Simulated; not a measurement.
# Scatterers in a linear Co chain, part 2 of 7

Wanted: T(E), conductance and thermopower of the chain with each of a few defects.

DFT RPBE, plane waves, PAW; relaxation of a chain's period (the session's first sound run).

So far. Step 2 (Relaxing the period): The cell's length comes to 2.262 Å with an absolute moment of 2.30 μB a cell.

## Step 3: The perfect wire

This step: DFT RPBE, plane waves, PAW; channels and complex bands of a perfect chain.

At the relaxed period the Bloch states of the perfect chain are found at each energy: those that move forward count the open channels, and those that decay describe how a disturbance dies away inside the wire itself. An energy step of 0.035 eV is under the 0.039 eV that the program asks for its thermal average at 300 K.

Contents of input.yaml:

```yaml
crystal:
  lattice:
    - [7.5, 0.0, 0.0]
    - [0.0, 7.5, 0.0]
    - [0.0, 0.0, 2.2617831416]
  atoms:
    - { symbol: Co, position: [0.5, 0.5, 0.0], spin: 2.1 }
magnetization:
  spin_polarized: true
kpoints:
  mp_grid: { grid: [1, 1, 36] }
scf:
  occupations: { method: fermi_dirac, width: 0.05 }
hamiltonian:
  xc: rpbe
output:
  transmission:
    e_range: [-2, 2]
    de: 0.035
    kmesh: [1, 1]
    reduced_basis: true
    leads: [[0, 0]]
```

Command:

```
$ dft run input.yaml --threads 4 --pin off --max-ram 8192MiB --backend cpu --events-out ev --progress --plain --runs-dir out
```

Numbers of over 12 decimals in the logs are rounded to 6 here.

Output:

```text
[...]
Crystal: 1 atoms, lattice volume = 127.225 Å³
Basis set: ecut = 420 eV, 2511 PW (Γ)
Bands: 14, of which v1, the nominal top of the filled ones, is band 9 counted from 1 (8 counted from 0)
Symmetry: 16 space group operations
[...]
k-points: 19 of 36
[...]
Starting moments: Σ|m| = 2.1 μB on 1 of 1 site
[...]
SCF iter   1: F=—  HF=-5127.301021 eV  |F-HF|=—  |Δ(HF+E_count)|=         —  Δρ=3.06e-2 (↑3.06e-2 ↓9.29e-3)  dr2=1.21e0  dr2_m=3.37e-1  M=2.373 μB ∫|m|=2.385 μB  β_m=0.30  ethr=3.10e-3  ⟨swp⟩=5.3  Hψ=3076  notcnv=0
[...]
SCF iter  10: F=-5128.284379 eV  HF=-5128.284380 eV  |F-HF|=6.10e-8  |Δ(HF+E_count)|=   3.62e-7  Δρ=5.08e-6 (↑4.12e-6 ↓5.08e-6)  dr2=6.40e-8  dr2_m=9.73e-10  M=2.275 μB ∫|m|=2.302 μB  ethr=5.88e-10  ⟨swp⟩=3.7  Hψ=2207  notcnv=0
SCF 1 converged in 10 iterations: F = -5128.284379 eV  dr2 = 6.40e-8
[...]
transmission: 6 of 36 steps passed
transmission: 9 of 36 steps passed
[...]
transmission: 36 of 36 steps passed
Symmetry: 8 space group operations
[...]
SCF iter   1: F=—  HF=-5128.284380 eV  |F-HF|=—  |Δ(HF+E_count)|=         —  Δρ=5.10e-6 (↑4.14e-6 ↓5.10e-6)  dr2=6.42e-8  dr2_m=9.80e-10  M=2.275 μB ∫|m|=2.302 μB  ethr=5.88e-10  ⟨swp⟩=1.2  Hψ=5821  notcnv=0
[...]
spin=Collinear: Resta preconditioning applied to the charge; magnetization (m = ρ↑ − ρ↓) channel mixes plain (no charge-response kernel on spin).
SCF iter   2: F=—  HF=-5128.284169 eV  |F-HF|=—  |Δ(HF+E_count)|=   2.11e-4  Δρ=2.46e-4 (↑2.12e-4 ↓2.46e-4)  dr2=2.63e-5  dr2_m=4.91e-6  M=2.275 μB ∫|m|=2.302 μB  ethr=5.88e-6  ⟨swp⟩=1.0  Hψ=3070  notcnv=0
[...]
SCF iter   4: F=—  HF=-5128.284380 eV  |F-HF|=—  |Δ(HF+E_count)|=   1.08e-4  Δρ=1.86e-6 (↑1.86e-6 ↓1.63e-6)  dr2=6.78e-9  dr2_m=3.32e-11  M=2.275 μB ∫|m|=2.302 μB  ethr=5.88e-10  ⟨swp⟩=1.0  Hψ=1330  notcnv=0
an SCF along what the orbitals of the run's state read of its open shells (or to have them read: on a GPU, or by another smearing), with 8 of the crystal's symmetry operations given up, reached no lower state that the run goes on to. This is no proof of a minimum
[...]
SCF iter   3: F=—  HF=-5128.284133 eV  |F-HF|=—  |Δ(HF+E_count)|=   4.32e-4  Δρ=9.86e-5 (↑9.86e-5 ↓8.52e-5)  dr2=1.72e-5  dr2_m=1.54e-6  M=2.275 μB ∫|m|=2.302 μB  ethr=4.36e-6  ⟨swp⟩=1.0  Hψ=1629  notcnv=0
[...]
SCF converged after 10 iterations
Magnetization: 2.2750 μB (9.6375 up, 7.3625 down)
Absolute magnetization: 2.3018 μB (∫|ρ↑−ρ↓|, with the PAW one-centre terms)
[...]
Per-site moments (μB) at R_I (Å): [(2.096025, 0.93298554591)]
Free energy (F): -5128.284379 eV
[...]
Internal energy: -5128.275546 eV  (E = F + TS)
E sigma→0 (E₀):  -5128.279963 eV
Entropy (-TS):   -0.008834 eV (-8.834 meV/atom)
Fermi energy:    -2.265153 eV
[...]
--- Band table (eV; the first three rows and the last of 38) ---
  k-point 0 ↑: bands = [... 5 lower, -5.2346, -4.5216, -4.1939, -3.3465, -3.3465, -0.2957, -0.2957, 1.3701, ... 1 higher]
  k-point 1 ↑: bands = [... 5 lower, -5.2312, -4.5081, -4.1900, -3.3738, -3.3738, -0.2579, -0.2579, 1.3919, ... 1 higher]
  k-point 2 ↑: bands = [... 5 lower, -5.2210, -4.4676, -4.1782, -3.4523, -3.4523, -0.1477, -0.1477, 1.4571, ... 1 higher]
  k-point 18 ↓: bands = [... 5 lower, -3.7109, -2.5161, -1.1469, -1.1124, 1.5024, 5.4144, 7.4576, 7.4576, ... 1 higher]
--- Transmission ---
  basis      : 497 plane waves across, 3 finite elements along
  points     : 1, standing for a mesh of 1 x 1
  filling    : by the input's occupations and mesh, since the crystals that have channels conduct as metals do. If one of these is a semiconductor, that mesh has misplaced its level
  energies   : 115 from -2.000000 to 1.990000 eV about the Fermi level, 0.035000 eV apart; the leads are filled to 0.000000 eV, and channels, transmission and decay are at -0.005000 eV
  crystal 0  : Co1, at the sites [0, 0], period 2.2618 Å: whole cells are its period
    offset         : up to 0.0000 Å between an atom of the period and one for which it stands
    filled         : 11.4 meV under the level at which it is neutral
    channels       : 1.000000e0 up, 4.000000e0 down
    conductance    : 3.4436e14 S/m² at 300 K; may be off by some 0.0 % by where its bands' edges are placed, 0.0 % from the distance to neutral
```

The job ended after 14 s (4 threads of INTEL XEON PLATINUM 8581C at 2.30GHz (Emerald Rapids), shared host; peak memory 0.55 GiB; 46 s of CPU time).

Numbers from this step:

```
energy at zero smearing                                   : -5128.2800 eV
total moment                                              : 2.275 μB
absolute moment                                           : 2.302 μB
channels at the energy nearest the Fermi level, spin up   : 1
channels at the energy nearest the Fermi level, spin down : 4
conductance of the lead as this run defines it            : 2.500 G₀
band gap                                                  : 0 eV
```

The open channels of the lead by energy, zero at the Fermi level:

```csv
energy (eV),spin up,spin down
-2.0000,4,1
-1.7550,5,1
-1.5100,5,1
-1.2650,4,3
-0.9850,1,3
-0.7400,1,5
-0.4950,1,5
-0.2500,1,4
-0.0050,1,4
0.2400,1,4
0.4850,1,5
0.7650,1,5
1.0100,1,5
1.2550,1,1
1.5000,1,1
1.7450,1,1
```

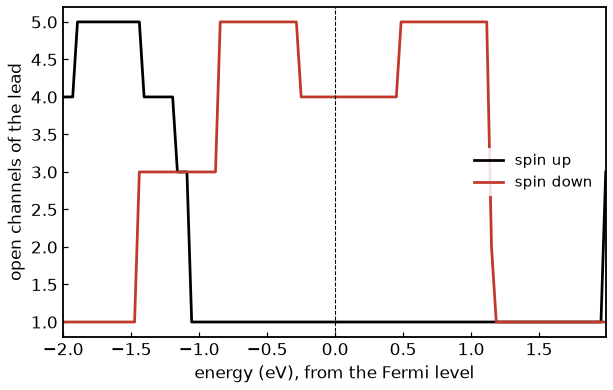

Open channels of the lead, plotted against energy.

Spin up; the slowest values at each energy, most degenerate partners merged, listed up to 1.5 1/Å. Table of Im kz of the slowest decaying states by energy, zero at the Fermi level:

```csv
energy (eV),decay 1 (Å⁻¹),decay 2 (Å⁻¹),decay 3 (Å⁻¹),decay 4 (Å⁻¹)
-2.000,0.320,0.816,1.25,1.26
-1.510,1.04,1.19,1.22,1.35
-0.985,0.141,0.271,0.713,1.13
-0.495,0.310,0.488,0.961,1.07
-0.005,0.367,0.620,1.00,1.10
0.485,0.375,0.717,0.933,1.06
1.010,0.339,0.797,0.851,1.03
1.500,0.256,0.767,0.858,0.970
```

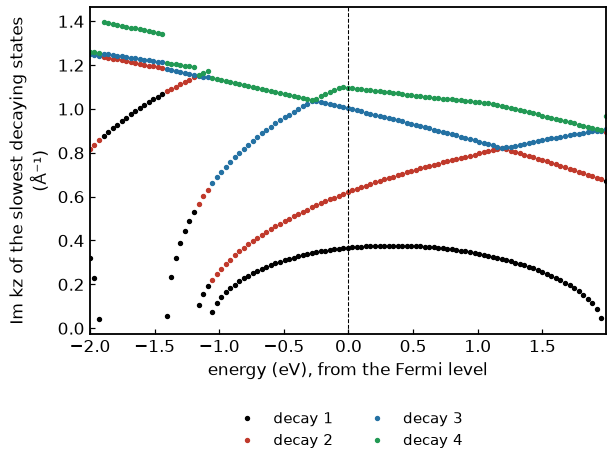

Im kz of the slowest decaying states against energy.

Spin down; the slowest values at each energy, most degenerate partners merged, listed up to 1.5 1/Å. Im kz of the slowest decaying states against energy, zero at the Fermi level:

| energy (eV) | decay 1 (Å⁻¹) | decay 2 (Å⁻¹) | decay 3 (Å⁻¹) | decay 4 (Å⁻¹) |
| --- | --- | --- | --- | --- |
| -2.0000 | 0.499 | 0.673 | 0.986 | 1.25 |
| -1.7550 | 0.376 | 0.603 | 0.901 | 1.20 |
| -1.5100 | 0.173 | 0.520 | 0.795 | 1.16 |
| -1.2650 | 0.418 | 0.653 | 1.10 | 1.17 |
| -0.9850 | 0.242 | 0.379 | 1.04 | 1.14 |
| -0.7400 | 0.967 | 1.12 | 1.13 | 1.30 |
| -0.4950 | 0.887 | 1.09 | 1.10 | 1.27 |
| -0.2500 | 0.0374 | 0.789 | 1.07 | 1.07 |
| -0.0050 | 0.528 | 0.661 | 1.04 | 1.04 |
| 0.2400 | 0.474 | 0.711 | 1.00 | 1.01 |
| 0.4850 | 0.836 | 0.968 | 0.990 | 1.14 |
| 0.7650 | 0.926 | 0.945 | 0.962 | 1.11 |
| 1.0100 | 0.888 | 0.940 | 1.02 | 1.07 |
| 1.2550 | 0.110 | 0.211 | 0.332 | 0.848 |
| 1.5000 | 0.161 | 0.346 | 0.582 | 0.806 |
| 1.7450 | 0.171 | 0.435 | 0.731 | 0.762 |

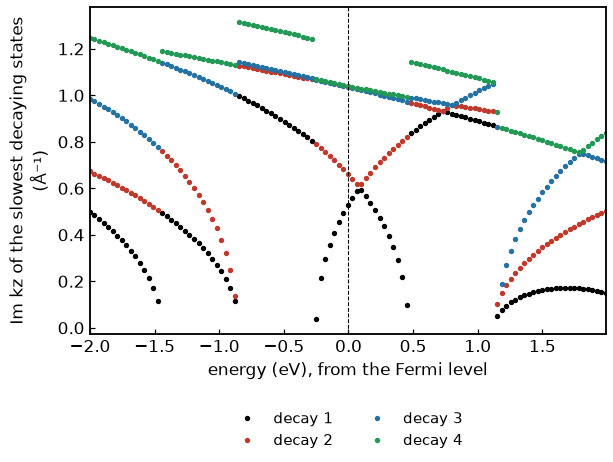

Im kz of the slowest decaying states, plotted against energy.

By hand: the program gives 3.4436 × 10^14 S/m² over the cell's cross-section of 56.25 Å² = 5.625 × 10^-19 m², so one cell conducts 1.937 × 10^-4 S. Divided by G0 = 2e²/h = 7.748 × 10^-5 S this is 2.50 G0, a resistance of 5.16 kΩ.

At the computed energy nearest the Fermi level there are 1 spin-up and 4 spin-down channels, and the thermal average gives 2.50 G₀.

(Part 2 of 7 ends here.)

[Logs are printed without paths, hosts, clocks, repeated set-up lines and the standing remarks that a program may print on its own settings, such as how far it seeks lower states.]

[Hosts, paths, dates, database ids (printed as entryN), source tags and the programs' standing remarks are cut or masked in the printed files.]
